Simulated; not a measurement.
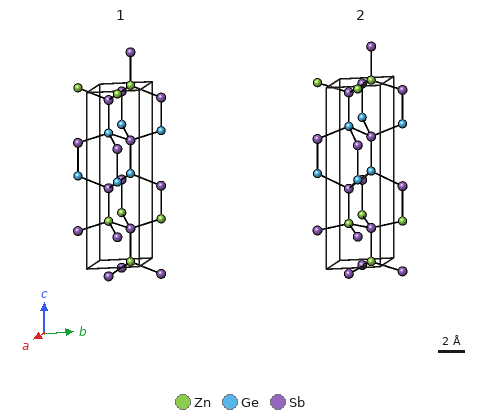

Two geometries of solid ZnGeSb2 (a generated structure, set up in P3m1), drawn at one scale. One is the start of a relaxation, the other its converged end. The picture is a ball-and-stick view of the cell of the calculation, seen slightly off an axis.

Level of theory: DFT, PBEsol, plane waves, PAW. Set-up: plane-wave cutoff 420 eV; k-point mesh 6 × 6 × 2; occupations fermi dirac; smearing width 0.03 eV; no spin polarisation; cell and atoms relaxed; force threshold 0.01 eV/Å; at most 120 steps.

**Which one is relaxed?**

Structure 2 is the relaxed one. After 5 accepted moves (6 points after the start) the energy has fallen by 0.420 eV per cell of the calculation. The largest force component goes from 0.5 to 0.0045 eV/Å. Pressure: 4.47 GPa at the start and −0.01 GPa at the end. At 1 point the geometry stayed and the basis and grid were re-selected for the new cell (energy shift of 3.9 meV per cell of the calculation at most each time). A Zn atom moves most relative to the cell: 0.27 Å along −c. By element the largest moves are Zn 0.27 Å, Ge 0.24 Å, Sb 0.23 Å. The volume changes by +7.6 %, with a = b 4.213 → 4.308 Å (+2.2 %), c 13.761 → 14.161 Å (+2.9 %). Some distances before and after: Sb–Zn 2.580 → 2.723 Å, Ge–Sb 2.580 → 2.715 Å, Ge–Sb 2.580 → 2.646 Å, Sb–Zn 2.580 → 2.625 Å. Among the angles between lasting bonds that change: Zn–Sb–Zn 109.5° → 104.3°, Sb–Zn–Sb 109.5° → 104.3°, Sb–Zn–Sb 109.5° → 114.1°. The space group stays P3m1 (No. 156).

Run time: the PBEsol relaxation behind this (8 atoms in its input) took 34 s of wall time on 4 threads of Intel Xeon Platinum 8488C (Sapphire Rapids), with a peak memory of 0.85 GiB. The command was `dft run input.yaml --threads 4 --pin off --max-ram 4608MiB --backend cpu --events-out ev --progress --plain --runs-dir out`. The host was shared with other jobs. The program was a development build.
